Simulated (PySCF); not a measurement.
# CCl3 (SMILES Cl[C](Cl)Cl) at UCCSD(T)/STO-6G

Aim: the vertical doublet–quartet gap of CCl3 at UCCSD(T)/STO-6G, from 2 runs. The job is set up through a Python script.

The calculation is run with PySCF 2.14.0.

7 further runs of the same task are left out: 1 that didn't finish, 6 set aside as unsound or not needed.

## 1. Starting point

The species is CCl3 (4 atoms), meant as a doublet with charge 0. SMILES: `Cl[C](Cl)Cl`. The shape is that of a GFN2-xTB optimisation.

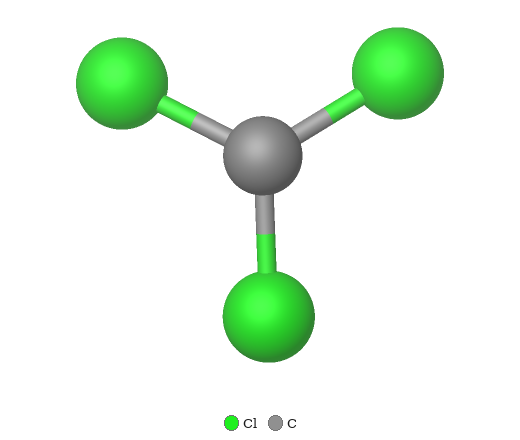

Viewed from a chosen angle; chlorine green, carbon grey.

## 2. The energy at UCCSD(T)/STO-6G

calc.py

```python
from pyscf import gto, cc

mol = gto.M(
    atom=[
    ('Cl', (0.904330, -0.610000, 1.276270)),
    ('C', (0.127080, -0.136620, -0.171570)),
    ('Cl', (-1.468980, -0.709130, -0.392060)),
    ('Cl', (0.437570, 1.455750, -0.712630)),
],
    spin=1,
    max_memory=1860,
    basis='sto-6g',
    verbose=3,
)

calc0 = mol.UHF()
calc0.conv_tol = 1e-10
calc0.kernel()
if not calc0.converged:
    calc0 = calc0.newton().run(calc0.mo_coeff, calc0.mo_occ)

mycc = cc.CCSD(calc0, frozen=16)
mycc.kernel()
e_t = mycc.ccsd_t()
energy = mycc.e_tot + e_t
print('Final energy', energy)
```

Started as:

```bash
$ OMP_NUM_THREADS=1 python calc.py
```

Standard output:

```text
converged SCF energy = -1411.66076606777  <S^2> = 0.76457815  2S+1 = 2.0145254
E(UCCSD) = -1411.745881657758  E_corr = -0.08511558999228841
UCCSD(T) correction = -0.00196533767455169
Final energy -1411.7478469954322
```

It took 1.9 s on 1 thread of Arm Neoverse V1, shared host; peak memory 0.12 GiB.

## 3. The quartet at the same level

job.py

```python
from pyscf import gto, cc

mol = gto.Mole()
mol.atom = 'Cl 0.904330 -0.610000 1.276270; C 0.127080 -0.136620 -0.171570; Cl -1.468980 -0.709130 -0.392060; Cl 0.437570 1.455750 -0.712630'
mol.basis = 'sto-6g'
mol.max_memory = 1860
mol.verbose = 3
mol.charge = 0
mol.spin = 3
mol.build()

calc0 = mol.UHF()
calc0.conv_tol = 1e-10
calc0.kernel()
if not calc0.converged:
    calc0 = calc0.newton().run(calc0.mo_coeff, calc0.mo_occ)

mycc = cc.CCSD(calc0, frozen=16)
mycc.kernel()
e_t = mycc.ccsd_t()
e_tot = mycc.e_tot + e_t
print('E(%s) = %.9f' % ('CCSD(T)', e_tot))
```

Started as:

```bash
$ OMP_NUM_THREADS=1 python job.py
```

Standard output:

```text
WARN: HOMO 0.120817733965369 >= LUMO -0.455797639228446

WARN: HOMO -0.117366956505557 >= LUMO -0.133928593603422

WARN: HOMO -0.120158198483889 >= LUMO -0.133542752586805

WARN: HOMO -0.119590703383609 >= LUMO -0.133642739330267

WARN: HOMO -0.119503620373878 >= LUMO -0.133641875716125

WARN: HOMO -0.119538866832837 >= LUMO -0.133651851564005

WARN: HOMO -0.11944146372048 >= LUMO -0.133643276808378

WARN: HOMO -0.119425630333194 >= LUMO -0.133670915471726

WARN: HOMO -0.119426568741249 >= LUMO -0.133662976554967

WARN: HOMO -0.119425163927618 >= LUMO -0.13366413544394

WARN: HOMO -0.1194254147336 >= LUMO -0.133664201870734

WARN: HOMO -0.119424543704669 >= LUMO -0.133664178569873

WARN: HOMO -0.119425192519532 >= LUMO -0.133664060080853

WARN: HOMO -0.11942499590195 >= LUMO -0.133664169291371

WARN: HOMO -0.119424946977728 >= LUMO -0.133664135229657

WARN: HOMO -0.119424834575057 >= LUMO -0.133664134374723

WARN: HOMO -0.119424867310707 >= LUMO -0.133664163576173

WARN: HOMO -0.119424901258958 >= LUMO -0.133664147333423

WARN: HOMO -0.119424927402622 >= LUMO -0.13366414124762

converged SCF energy = -1411.31900965122  <S^2> = 3.7508872  2S+1 = 4.0004436
E(UCCSD) = -1411.425539024897  E_corr = -0.1065293736789747
UCCSD(T) correction = -0.00932845153050266
E(CCSD(T)) = -1411.434867476
```

Run time: 2 s. Hardware: 1 thread of Arm Neoverse V1, shared host; peak memory 0.12 GiB.

## 4. Results

Level: UCCSD(T)/STO-6G, 16 core orbitals frozen.

| quantity | value |
| --- | --- |
| doublet: total energy | -1411.74785 Eh |
| doublet: dipole moment (Hartree–Fock density) | 0.33 D |
| doublet: HOMO energy (Hartree–Fock orbitals) (highest over α and β) | -9.60 eV |
| doublet: LUMO energy (Hartree–Fock orbitals) (lowest over α and β) | 5.02 eV |
| doublet: correlation energy (16 core orbitals frozen) | -87.1 mEh |
| doublet: (T) correction | -1.97 mEh |
| doublet: ⟨S²⟩ of the reference determinant | 0.765 |
| doublet: T1 diagnostic | 0.010 |
| quartet: total energy | -1411.43487 Eh |
| quartet: dipole moment (Hartree–Fock density) | 0.72 D |
| quartet: HOMO energy (Hartree–Fock orbitals) (highest over α and β) | -3.25 eV |
| quartet: correlation energy (16 core orbitals frozen) | -115.9 mEh |
| quartet: (T) correction | -9.33 mEh |
| quartet: ⟨S²⟩ of the reference determinant | 3.751 |
| quartet: T1 diagnostic | 0.011 |
| vertical energy of the quartet above the doublet | 8.517 eV |

What this shows: At this shape the quartet lies 8.52 eV (822 kJ/mol) above the doublet. In a minimal basis such a difference can be off by several eV, whatever the method. The triples (doublet) make up 2.3 % of the correlation energy. The triples (quartet) make up 8.1 % of the correlation energy.
